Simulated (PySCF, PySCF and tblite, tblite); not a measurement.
# C4H13ClS3Si3: conformers and averaged spectra

Which conformers does C4H13ClS3Si3 (`C[Si]1(C)S[SiH](Cl)S[Si](C)(C)S1`) populate, and what do their averaged NMR parameters look like?

Programs: PySCF 2.14.0 with density-fitted response routines of our own, and tblite 0.8.0. All values are computed, except where a source is named. Atoms count from 0 throughout.

### Step 1. The molecule as given

24 atoms, charge 0, multiplicity 1; geometry from: MMFF94s geometry.

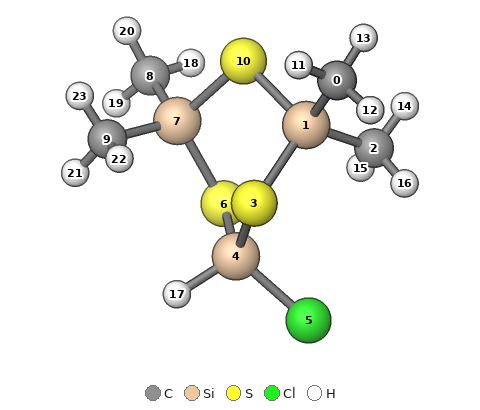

The starting geometry (carbon grey, silicon light orange, sulfur yellow, chlorine green, hydrogen white), atoms numbered.

### Step 2. GFN2-xTB relaxation, conformer 1

Job settings and geometry (Å):

```
{"job": {"xc": "GFN2-xTB", "basis": "xTB", "kind": "relax"}, "charge": 0, "multiplicity": 1}
C     -2.703300     1.817400    -1.015400
Si    -1.611200     0.536900    -0.239400
C     -2.488300    -0.213100     1.209700
S     -1.144700    -0.840800    -1.777300
Si    -0.178700    -2.373100    -0.660700
Cl    -1.588800    -3.738100    -0.088800
S      0.919300    -1.770500     1.032900
Si     1.683700     0.093500     0.375000
C      2.929900     0.621500     1.656300
C      2.516300     0.001500    -1.266300
S      0.146200     1.568100     0.382600
H     -2.223200     2.300500    -1.862400
H     -3.646000     1.369100    -1.365200
H     -2.973900     2.597100    -0.294300
H     -2.885900     0.583400     1.868700
H     -1.872200    -0.857300     1.833300
H     -3.356100    -0.797100     0.877300
H      0.750100    -3.078400    -1.582900
H      2.466200     0.709000     2.651900
H      3.753400    -0.091700     1.728100
H      3.349200     1.606100     1.404800
H      3.252500    -0.807600    -1.293700
H      1.837400    -0.141800    -2.092100
H      3.056500     0.925100    -1.474500
```

Run with:

```sh
OMP_NUM_THREADS=1 python ens_run.py task.json out
```

This one command runs the whole study; its stages follow in the order run.

What it wrote:

```text
step      E/eV     max force
  0    -948.17742    1.554
  1    -948.32533    0.929
  2    -948.38666    0.418
  3    -948.40454    0.269
  4    -948.42217    0.326
  5    -948.43381    0.256
  6    -948.44489    0.245
  7    -948.45407    0.250
  8    -948.46110    0.175
  9    -948.46518    0.154
 10    -948.46791    0.102
 11    -948.47043    0.153
 12    -948.47341    0.217
 13    -948.47667    0.207
 14    -948.47934    0.116
 15    -948.48150    0.113
 16    -948.48390    0.101
 17    -948.48646    0.148
 18    -948.48830    0.114
 19    -948.48914    0.059
 20    -948.48956    0.056
 21    -948.49006    0.077
 22    -948.49091    0.121
 23    -948.49199    0.135
 24    -948.49297    0.097
 25    -948.49363    0.061
 26    -948.49412    0.054
 27    -948.49453    0.054
 28    -948.49485    0.053
 29    -948.49511    0.048
 30    -948.49538    0.044
 31    -948.49565    0.056
 32    -948.49588    0.039
 33    -948.49588    0.039
 34    -948.49597    0.022
 35    -948.49612    0.023
 36    -948.49619    0.032
 37    -948.49634    0.034
 38    -948.49645    0.021
 39    -948.49655    0.021
 40    -948.49665    0.025
 41    -948.49679    0.042
 42    -948.49694    0.044
 43    -948.49706    0.030
 44    -948.49716    0.019
 45    -948.49726    0.036
 46    -948.49739    0.042
 47    -948.49754    0.034
 48    -948.49767    0.037
 49    -948.49779    0.037
 50    -948.49792    0.032
 51    -948.49804    0.032
 52    -948.49817    0.026
 53    -948.49828    0.036
 54    -948.49840    0.036
 55    -948.49851    0.026
 56    -948.49858    0.018
 57    -948.49862    0.015
 58    -948.49865    0.015
 59    -948.49870    0.023
 60    -948.49876    0.025
 61    -948.49884    0.018
 62    -948.49891    0.016
 63    -948.49898    0.021
 64    -948.49905    0.030
 65    -948.49912    0.030
 66    -948.49919    0.020
 67    -948.49924    0.015
 68    -948.49929    0.018
 69    -948.49934    0.022
 70    -948.49938    0.017
 71    -948.49940    0.009
 72    -948.49942    0.009
 73    -948.49943    0.008
 74    -948.49945    0.009
 75    -948.49946    0.009
 76    -948.49948    0.011
 77    -948.49950    0.018
 78    -948.49954    0.024
 79    -948.49960    0.026
 80    -948.49968    0.020
 81    -948.49974    0.014
 82    -948.49977    0.013
 83    -948.49980    0.015
 84    -948.49982    0.012
 85    -948.49984    0.010
 86    -948.49987    0.011
 87    -948.49990    0.020
 88    -948.49996    0.031
 89    -948.50003    0.033
 90    -948.50010    0.023
 91    -948.50014    0.013
 92    -948.50017    0.010
 93    -948.50019    0.015
 94    -948.50022    0.019
 95    -948.50026    0.016
 96    -948.50029    0.011
 97    -948.50030    0.009
 98    -948.50031    0.008
 99    -948.50032    0.005
100    -948.50033    0.005
101    -948.50033    0.007
102    -948.50034    0.007
103    -948.50034    0.005
104    -948.50035    0.006
105    -948.50036    0.006
106    -948.50036    0.008
107    -948.50037    0.009
108    -948.50039    0.008
109    -948.50040    0.008
110    -948.50041    0.007
111    -948.50042    0.008
112    -948.50043    0.011
113    -948.50044    0.012
114    -948.50045    0.007
115    -948.50046    0.006
116    -948.50047    0.005
117    -948.50048    0.007
118    -948.50049    0.007
119    -948.50049    0.004
120    -948.50050    0.004
121    -948.50050    0.004
```

It took 2.3 s on 1 thread of Arm Neoverse V2, shared host.

Relaxing gained 0.323 eV and moved the atoms by 0.14 Å on average (rms).

### Step 3. GFN2-xTB relaxation, conformer 2

Job settings and geometry (Å):

```
{"job": {"xc": "GFN2-xTB", "basis": "xTB", "kind": "relax"}, "charge": 0, "multiplicity": 1}
C      2.129700     1.133700    -0.353500
Si     1.607400    -0.633600    -0.280900
C      2.773000    -1.641400    -1.349000
S      1.847500    -1.389400     1.687900
Si    -0.048500    -1.047800     2.563100
Cl    -1.315500    -2.624800     2.298100
S     -0.866900     0.824300     2.010800
Si    -1.520700     0.425800     0.040600
C     -3.266700    -0.214000     0.097700
C     -1.498400     2.026700    -0.897000
S     -0.344200    -0.989100    -1.028600
H      1.590400     1.764000     0.369500
H      3.185900     1.242100    -0.133100
H      1.950300     1.551400    -1.352800
H      2.703000    -1.297300    -2.391800
H      2.510000    -2.701600    -1.310700
H      3.803100    -1.523500    -1.020600
H      0.173900    -0.988400     4.018500
H     -3.344700    -1.174800     0.606800
H     -3.919100     0.491600     0.633200
H     -3.679300    -0.328800    -0.908900
H     -0.491700     2.463100    -0.937100
H     -1.828500     1.893900    -1.919400
H     -2.162000     2.757700    -0.435200
```

What it wrote:

```text
step      E/eV     max force
  0    -948.14237    1.614
  1    -948.27441    0.829
  2    -948.33186    0.412
  3    -948.35238    0.451
  4    -948.37455    0.307
  5    -948.38799    0.273
  6    -948.40163    0.312
  7    -948.41212    0.258
  8    -948.41899    0.191
  9    -948.42243    0.160
 10    -948.42458    0.095
 11    -948.42651    0.130
 12    -948.42879    0.168
 13    -948.43125    0.152
 14    -948.43337    0.108
 15    -948.43522    0.093
 16    -948.43727    0.085
 17    -948.43945    0.124
 18    -948.44106    0.098
 19    -948.44185    0.055
 20    -948.44227    0.053
 21    -948.44277    0.058
 22    -948.44360    0.098
 23    -948.44470    0.119
 24    -948.44586    0.093
 25    -948.44685    0.088
 26    -948.44776    0.066
 27    -948.44862    0.079
 28    -948.44942    0.097
 29    -948.45024    0.087
 30    -948.45118    0.085
 31    -948.45229    0.109
 32    -948.45333    0.091
 33    -948.45402    0.056
 34    -948.45448    0.053
 35    -948.45492    0.054
 36    -948.45543    0.073
 37    -948.45585    0.057
 38    -948.45611    0.029
 39    -948.45611    0.029
 40    -948.45621    0.026
 41    -948.45663    0.028
 42    -948.45673    0.027
 43    -948.45702    0.027
 44    -948.45719    0.029
 45    -948.45750    0.046
 46    -948.45783    0.054
 47    -948.45816    0.042
 48    -948.45838    0.040
 49    -948.45857    0.028
 50    -948.45877    0.038
 51    -948.45902    0.039
 52    -948.45929    0.044
 53    -948.45955    0.050
 54    -948.45980    0.042
 55    -948.46000    0.031
 56    -948.46013    0.024
 57    -948.46022    0.029
 58    -948.46032    0.032
 59    -948.46049    0.049
 60    -948.46071    0.052
 61    -948.46091    0.036
 62    -948.46106    0.030
 63    -948.46117    0.028
 64    -948.46130    0.030
 65    -948.46143    0.029
 66    -948.46154    0.021
 67    -948.46163    0.022
 68    -948.46174    0.031
 69    -948.46191    0.043
 70    -948.46215    0.044
 71    -948.46244    0.038
 72    -948.46273    0.040
 73    -948.46301    0.036
 74    -948.46326    0.042
 75    -948.46350    0.042
 76    -948.46371    0.031
 77    -948.46393    0.044
 78    -948.46416    0.046
 79    -948.46438    0.038
 80    -948.46452    0.027
 81    -948.46461    0.023
 82    -948.46467    0.028
 83    -948.46474    0.026
 84    -948.46484    0.026
 85    -948.46492    0.021
 86    -948.46498    0.015
 87    -948.46502    0.015
 88    -948.46506    0.017
 89    -948.46513    0.021
 90    -948.46521    0.020
 91    -948.46528    0.022
 92    -948.46533    0.017
 93    -948.46537    0.014
 94    -948.46540    0.013
 95    -948.46542    0.010
 96    -948.46544    0.012
 97    -948.46546    0.013
 98    -948.46550    0.020
 99    -948.46555    0.022
100    -948.46560    0.015
101    -948.46563    0.010
102    -948.46566    0.010
103    -948.46569    0.018
104    -948.46573    0.020
105    -948.46575    0.013
106    -948.46577    0.010
107    -948.46580    0.011
108    -948.46582    0.011
109    -948.46584    0.011
110    -948.46585    0.007
111    -948.46586    0.008
112    -948.46587    0.008
113    -948.46589    0.009
114    -948.46590    0.009
115    -948.46592    0.008
116    -948.46594    0.009
117    -948.46596    0.010
118    -948.46598    0.009
119    -948.46601    0.009
120    -948.46603    0.010
121    -948.46605    0.011
122    -948.46607    0.009
123    -948.46609    0.008
124    -948.46611    0.007
125    -948.46612    0.007
126    -948.46613    0.007
127    -948.46614    0.007
128    -948.46615    0.007
129    -948.46616    0.011
130    -948.46618    0.011
131    -948.46619    0.009
132    -948.46620    0.005
133    -948.46621    0.005
134    -948.46621    0.007
135    -948.46622    0.007
136    -948.46623    0.008
137    -948.46624    0.006
138    -948.46624    0.005
139    -948.46625    0.005
140    -948.46625    0.007
141    -948.46626    0.006
142    -948.46626    0.006
143    -948.46627    0.006
144    -948.46627    0.007
145    -948.46628    0.009
146    -948.46628    0.006
147    -948.46629    0.007
148    -948.46630    0.006
149    -948.46630    0.008
150    -948.46631    0.008
151    -948.46631    0.004
152    -948.46632    0.003
```

It took 3 s on 1 thread of Arm Neoverse V2, shared host.

Gain 0.324 eV; displacement 0.24 Å root mean square.

### Step 4. GFN2-xTB relaxation, conformer 3

Job settings and geometry (Å):

```
{"job": {"xc": "GFN2-xTB", "basis": "xTB", "kind": "relax"}, "charge": 0, "multiplicity": 1}
C      3.052300     0.273800     1.105300
Si     1.576900    -0.075200     0.008600
C      2.076600     0.051100    -1.765000
S      0.947900    -2.072900     0.365200
Si    -0.246300    -1.682200     2.084500
Cl    -0.415100    -3.408900     3.157400
S     -2.181700    -1.088000     1.457600
Si    -1.716500     0.384300    -0.001900
C     -1.743100    -0.360100    -1.700300
C     -3.074600     1.667000     0.115700
S      0.094800     1.398100     0.414500
H      2.777300     0.228200     2.169300
H      3.843800    -0.442500     0.941200
H      3.450400     1.274200     0.904200
H      1.225800    -0.156400    -2.433800
H      2.871800    -0.643400    -1.996500
H      2.425400     1.065700    -2.000400
H      0.380100    -0.685700     2.971400
H     -1.458800     0.384300    -2.450300
H     -1.075800    -1.214600    -1.798900
H     -2.758600    -0.696000    -1.952800
H     -4.052800     1.228300    -0.085100
H     -3.093900     2.131100     1.119000
H     -2.917800     2.459500    -0.621100
```

What it wrote:

```text
step      E/eV     max force
  0    -948.15485    1.428
  1    -948.26866    0.721
  2    -948.31921    0.330
  3    -948.33557    0.327
  4    -948.35415    0.393
  5    -948.36784    0.299
  6    -948.38032    0.311
  7    -948.39050    0.257
  8    -948.39789    0.201
  9    -948.40204    0.186
 10    -948.40476    0.109
 11    -948.40715    0.139
 12    -948.40992    0.184
 13    -948.41280    0.158
 14    -948.41505    0.117
 15    -948.41685    0.083
 16    -948.41875    0.113
 17    -948.42069    0.118
 18    -948.42205    0.090
 19    -948.42272    0.072
 20    -948.42318    0.075
 21    -948.42393    0.091
 22    -948.42522    0.116
 23    -948.42692    0.120
 24    -948.42836    0.080
 25    -948.42930    0.077
 26    -948.43008    0.060
 27    -948.43092    0.078
 28    -948.43191    0.082
 29    -948.43290    0.090
 30    -948.43383    0.081
 31    -948.43480    0.101
 32    -948.43580    0.097
 33    -948.43666    0.071
 34    -948.43734    0.070
 35    -948.43800    0.070
 36    -948.43873    0.096
 37    -948.43941    0.078
 38    -948.43989    0.053
 39    -948.44022    0.050
 40    -948.44057    0.054
 41    -948.44100    0.067
 42    -948.44143    0.048
 43    -948.44177    0.041
 44    -948.44208    0.036
 45    -948.44208    0.036
 46    -948.44225    0.031
 47    -948.44270    0.036
 48    -948.44281    0.034
 49    -948.44304    0.027
 50    -948.44317    0.025
 51    -948.44338    0.043
 52    -948.44360    0.050
 53    -948.44386    0.036
 54    -948.44409    0.034
 55    -948.44431    0.034
 56    -948.44452    0.044
 57    -948.44475    0.043
 58    -948.44494    0.035
 59    -948.44511    0.035
 60    -948.44528    0.028
 61    -948.44546    0.029
 62    -948.44560    0.019
 63    -948.44569    0.021
 64    -948.44577    0.021
 65    -948.44588    0.032
 66    -948.44599    0.030
 67    -948.44608    0.019
 68    -948.44613    0.019
 69    -948.44618    0.017
 70    -948.44625    0.020
 71    -948.44633    0.024
 72    -948.44642    0.023
 73    -948.44651    0.020
 74    -948.44661    0.030
 75    -948.44671    0.028
 76    -948.44679    0.019
 77    -948.44684    0.017
 78    -948.44690    0.019
 79    -948.44697    0.030
 80    -948.44707    0.032
 81    -948.44717    0.033
 82    -948.44728    0.041
 83    -948.44739    0.040
 84    -948.44752    0.030
 85    -948.44765    0.022
 86    -948.44776    0.025
 87    -948.44787    0.031
 88    -948.44799    0.034
 89    -948.44814    0.029
 90    -948.44829    0.023
 91    -948.44841    0.022
 92    -948.44849    0.021
 93    -948.44855    0.019
 94    -948.44859    0.014
 95    -948.44862    0.009
 96    -948.44863    0.012
 97    -948.44866    0.020
 98    -948.44870    0.024
 99    -948.44876    0.024
100    -948.44883    0.023
101    -948.44888    0.018
102    -948.44892    0.019
103    -948.44897    0.027
104    -948.44904    0.027
105    -948.44910    0.023
106    -948.44913    0.013
107    -948.44915    0.009
108    -948.44916    0.009
109    -948.44919    0.013
110    -948.44922    0.018
111    -948.44926    0.017
112    -948.44930    0.012
113    -948.44932    0.012
114    -948.44934    0.009
115    -948.44936    0.009
116    -948.44937    0.009
117    -948.44938    0.010
118    -948.44940    0.010
119    -948.44941    0.010
120    -948.44942    0.011
121    -948.44944    0.012
122    -948.44945    0.014
123    -948.44947    0.012
124    -948.44949    0.009
125    -948.44950    0.008
126    -948.44952    0.010
127    -948.44953    0.014
128    -948.44955    0.015
129    -948.44957    0.014
130    -948.44959    0.010
131    -948.44961    0.007
132    -948.44961    0.006
133    -948.44962    0.007
134    -948.44963    0.008
135    -948.44964    0.011
136    -948.44965    0.012
137    -948.44967    0.012
138    -948.44970    0.013
139    -948.44973    0.014
140    -948.44975    0.010
141    -948.44976    0.007
142    -948.44977    0.007
143    -948.44978    0.007
144    -948.44979    0.006
145    -948.44979    0.007
146    -948.44980    0.009
147    -948.44981    0.006
148    -948.44982    0.006
149    -948.44982    0.005
150    -948.44983    0.005
151    -948.44984    0.005
152    -948.44984    0.005
153    -948.44984    0.005
154    -948.44985    0.005
155    -948.44985    0.005
156    -948.44986    0.005
157    -948.44986    0.004
158    -948.44987    0.003
```

Wall time 2.9 s (1 thread of Arm Neoverse V2, shared host).

Gain 0.295 eV; displacement 0.23 Å root mean square.

### Step 5. GFN2-xTB relaxation, conformer 4

Job settings and geometry (Å):

```
{"job": {"xc": "GFN2-xTB", "basis": "xTB", "kind": "relax"}, "charge": 0, "multiplicity": 1}
C     -2.281900    -1.838700     1.981600
Si    -1.399400    -0.614100     0.854200
C     -2.037900    -0.874800    -0.837100
S     -1.830500     1.291100     1.668800
Si    -0.670000     2.561300     0.489600
Cl    -1.281900     2.646700    -1.461200
S      1.403000     2.298700     0.705100
Si     1.703400     0.354100    -0.058200
C      1.421600     0.210000    -1.877200
C      3.511500    -0.019200     0.247100
S      0.652400    -1.112000     1.062000
H     -1.953200    -1.749400     3.020300
H     -3.375100    -1.655200     1.972300
H     -2.110000    -2.865500     1.650800
H     -3.131100    -0.688600    -0.870600
H     -1.880900    -1.899800    -1.160300
H     -1.596200    -0.215300    -1.583700
H     -0.946500     3.921900     0.985700
H      1.675600    -0.785100    -2.231600
H      0.393400     0.404800    -2.175800
H      2.044500     0.929400    -2.419100
H      3.757100     0.043300     1.309800
H      3.777700    -1.014300    -0.097400
H      4.142700     0.690400    -0.291600
```

What it wrote:

```text
step      E/eV     max force
  0    -948.05884    2.091
  1    -948.23522    0.956
  2    -948.30156    0.473
  3    -948.32684    0.500
  4    -948.35075    0.326
  5    -948.36663    0.255
  6    -948.38103    0.290
  7    -948.39260    0.283
  8    -948.40135    0.199
  9    -948.40686    0.191
 10    -948.41043    0.137
 11    -948.41317    0.123
 12    -948.41602    0.165
 13    -948.41901    0.155
 14    -948.42152    0.106
 15    -948.42365    0.092
 16    -948.42596    0.115
 17    -948.42842    0.168
 18    -948.43036    0.146
 19    -948.43142    0.074
 20    -948.43198    0.052
 21    -948.43255    0.071
 22    -948.43336    0.107
 23    -948.43429    0.109
 24    -948.43515    0.070
 25    -948.43595    0.064
 26    -948.43678    0.072
 27    -948.43752    0.080
 28    -948.43812    0.077
 29    -948.43868    0.053
 30    -948.43937    0.099
 31    -948.44030    0.142
 32    -948.44133    0.134
 33    -948.44215    0.075
 34    -948.44270    0.059
 35    -948.44318    0.060
 36    -948.44367    0.061
 37    -948.44409    0.058
 38    -948.44441    0.037
 39    -948.44441    0.037
 40    -948.44454    0.031
 41    -948.44483    0.021
 42    -948.44490    0.020
 43    -948.44511    0.027
 44    -948.44525    0.032
 45    -948.44549    0.050
 46    -948.44570    0.049
 47    -948.44589    0.031
 48    -948.44603    0.030
 49    -948.44615    0.029
 50    -948.44628    0.031
 51    -948.44640    0.025
 52    -948.44649    0.022
 53    -948.44658    0.025
 54    -948.44667    0.024
 55    -948.44677    0.024
 56    -948.44687    0.024
 57    -948.44694    0.020
 58    -948.44702    0.023
 59    -948.44712    0.027
 60    -948.44722    0.025
 61    -948.44730    0.023
 62    -948.44738    0.025
 63    -948.44747    0.024
 64    -948.44757    0.021
 65    -948.44767    0.020
 66    -948.44776    0.020
 67    -948.44787    0.027
 68    -948.44801    0.035
 69    -948.44816    0.031
 70    -948.44827    0.020
 71    -948.44835    0.020
 72    -948.44841    0.022
 73    -948.44848    0.018
 74    -948.44856    0.020
 75    -948.44864    0.021
 76    -948.44870    0.020
 77    -948.44876    0.020
 78    -948.44880    0.014
 79    -948.44883    0.009
 80    -948.44884    0.010
 81    -948.44886    0.010
 82    -948.44888    0.011
 83    -948.44890    0.013
 84    -948.44892    0.013
 85    -948.44894    0.012
 86    -948.44896    0.010
 87    -948.44897    0.007
 88    -948.44898    0.006
 89    -948.44899    0.007
 90    -948.44900    0.006
 91    -948.44900    0.005
 92    -948.44901    0.008
 93    -948.44903    0.012
 94    -948.44905    0.016
 95    -948.44908    0.013
 96    -948.44909    0.011
 97    -948.44910    0.008
 98    -948.44911    0.008
 99    -948.44912    0.010
100    -948.44914    0.014
101    -948.44917    0.013
102    -948.44920    0.009
103    -948.44921    0.007
104    -948.44922    0.007
105    -948.44923    0.007
106    -948.44923    0.006
107    -948.44924    0.005
108    -948.44924    0.006
109    -948.44925    0.011
110    -948.44926    0.012
111    -948.44928    0.010
112    -948.44929    0.009
113    -948.44931    0.009
114    -948.44935    0.017
115    -948.44941    0.025
116    -948.44949    0.029
117    -948.44957    0.022
118    -948.44962    0.013
119    -948.44965    0.016
120    -948.44967    0.019
121    -948.44969    0.014
122    -948.44970    0.008
123    -948.44971    0.005
124    -948.44972    0.005
125    -948.44972    0.005
126    -948.44973    0.004
```

Wall time 2.4 s (1 thread of Arm Neoverse V2, shared host).

The energy fell by 0.391 eV, and the atoms moved 0.17 Å (root mean square).

[end of part 1 of 4]
